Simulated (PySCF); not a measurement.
Geometry relaxation, with input and output: CHF₃

The run: geometry relaxation of CHF₃, SMILES FC(F)F. Method and program: PBE0-D3(BJ)/def2-SVP geometry optimisation, gas phase (PySCF 2.14.0).

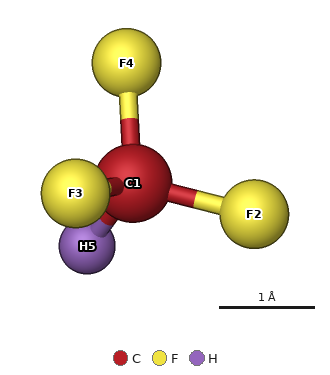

Fig. 1: The starting structure (ball-and-stick view, seen at a tilt; atoms are numbered from 1 in the order of the input). Bond lengths as drawn: C–F 1.33 Å and C–H 1.10 Å.

Input
```
{"job": {"xc": "PBE0", "basis": "def2-SVP", "d3": "d3bj", "grid": 1, "kind": "geom"}, "charge": 0, "multiplicity": 1}
C      1.754493    -0.373938    -0.236794
F      1.440277    -1.498125    -0.869732
F      2.903313    -0.559229     0.402743
F      1.927846     0.582398    -1.141455
H      0.957040    -0.094518     0.473616
```

The first line tells a small driver script what to run in PySCF; the rest is the geometry in Å.

Machine: 1 CPU thread, shared host.

Run as:
```bash
OMP_NUM_THREADS=1 python <driver script> task.json out
```

What the program printed
```
step   0  E = -337.65538251  max force = 0.002245
step   1  E = -337.65513597  max force = 0.012077
step   2  E = -337.65533100  max force = 0.007263
step   3  E = -337.65541935  max force = 0.000462
step   4  E = -337.65542247  max force = 0.000274
optimisation converged
```

Trajectory as extended XYZ (Å, eV, eV/Å), 5 frames, from step=0 to step=4
```
5
Properties=species:S:1:pos:R:3:forces:R:3 step=0 energy=-9188.07095
C     1.7545   -0.3739   -0.2368    0.1155  -0.0397  -0.0964
F     1.4403   -1.4981   -0.8697   -0.0447  -0.0011   0.0333
F     2.9033   -0.5592    0.4027   -0.0515   0.0074   0.0640
F     1.9279    0.5824   -1.1415   -0.0482   0.0420   0.0182
H     0.9570   -0.0945    0.4736    0.0290  -0.0086  -0.0191
5
Properties=species:S:1:pos:R:3:forces:R:3 step=1 energy=-9188.06425
C     1.8494   -0.3879   -0.2857   -0.1603  -0.4490  -0.6210
F     1.9202   -0.1399    1.0069   -0.1161   0.1272   0.2297
F     1.1400   -1.5044   -0.4791    0.2068   0.1765   0.1760
F     1.2120    0.5987   -0.9057    0.0813   0.1366   0.2161
H     2.8624   -0.5093   -0.7061   -0.0116   0.0087  -0.0009
5
Properties=species:S:1:pos:R:3:forces:R:3 step=2 energy=-9188.06955
C     1.8492   -0.3905   -0.2898   -0.1333  -0.2856  -0.3735
F     1.9154   -0.1383    1.0049   -0.0427   0.0754   0.1927
F     1.1425   -1.5063   -0.4757    0.1370   0.1429   0.0820
F     1.2143    0.6032   -0.9000    0.0491   0.0621   0.1036
H     2.8626   -0.5108   -0.7089   -0.0100   0.0052  -0.0049
5
Properties=species:S:1:pos:R:3:forces:R:3 step=3 energy=-9188.07196
C     1.8477   -0.3942   -0.2939    0.0036  -0.0143  -0.0238
F     1.9075   -0.1322    1.0057    0.0164  -0.0160   0.0106
F     1.1499   -1.5093   -0.4717   -0.0178   0.0236  -0.0014
F     1.2171    0.6048   -0.8984   -0.0151  -0.0003  -0.0031
H     2.8618   -0.5118   -0.7113    0.0129   0.0069   0.0177
5
Properties=species:S:1:pos:R:3:forces:R:3 step=4 energy=-9188.07204
C     1.8479   -0.3943   -0.2947   -0.0141  -0.0057   0.0016
F     1.9085   -0.1331    1.0053    0.0127  -0.0053   0.0111
F     1.1485   -1.5083   -0.4715   -0.0026   0.0045  -0.0115
F     1.2159    0.6041   -0.8988    0.0056   0.0053  -0.0002
H     2.8631   -0.5112   -0.7099   -0.0017   0.0013  -0.0010
```

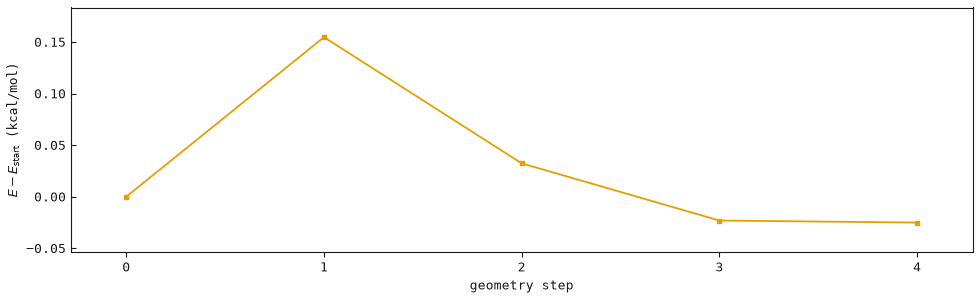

Fig. 2: Progress of the relaxation, step by step (steps are counted from 0). The energy falls by 0.03 kcal/mol in 4 geometry steps. Largest force component: 0.12 eV/Å at the start, 0.014 eV/Å at the end. No atom moves by more than 0.005 Å after the best rigid fit.

Results in brief

| quantity | value |
| --- | --- |
| outcome | converged |
| total energy | −337.655422 hartree |
| dipole moment | 1.50 D |
| point group | C3v |
| wall time | 4.2 s |
| peak memory | 1 GiB |

Hardware used: one thread of Arm Neoverse V1. The machine was shared with other jobs.
